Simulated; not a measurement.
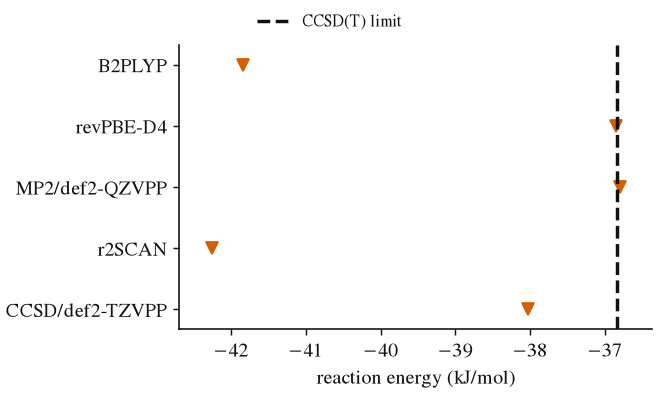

Electronic reaction energy of CH₆OSeSi (OC[SiH2][SeH]) + HCl (Cl) → CH₅ClOSi (OC[SiH2]Cl) + H₂Se ([SeH2]) (SMILES in brackets) at several levels (functionals in def2-TZVPP unless a basis is named), isolated molecules at PBE0-D4 triple-zeta geometries, minima by their frequencies, no zero-point or thermal terms. The line is frozen-core CCSD(T) at the basis limit (MP2 extrapolated from triple and quadruple zeta, plus CCSD(T) less MP2 in a smaller set). B2PLYP holds a correlation term that converges slowly with the basis, so part of the distance to the limit is basis error. No dispersion term is added to B2PLYP and r2SCAN. The distance of MP2/def2-QZVPP and CCSD/def2-TZVPP to the limit includes basis error.

Which level comes closest to the line (CCSD(T) limit), and which misses most?

Answer. Closest revPBE-D4 (−36.9 kJ/mol) and MP2/def2-QZVPP (−36.8 kJ/mol), against −36.8 kJ/mol; farthest r2SCAN (−42.3 kJ/mol).

What range do the values span, the line included?

Answer. From −42.3 kJ/mol (r2SCAN) to −36.8 kJ/mol (MP2/def2-QZVPP).

Known limits of this run: no scalar relativity up to krypton; outer-core shells are correlated without core-valence functions, which makes the correlated values less sure; one conformer of each flexible molecule.
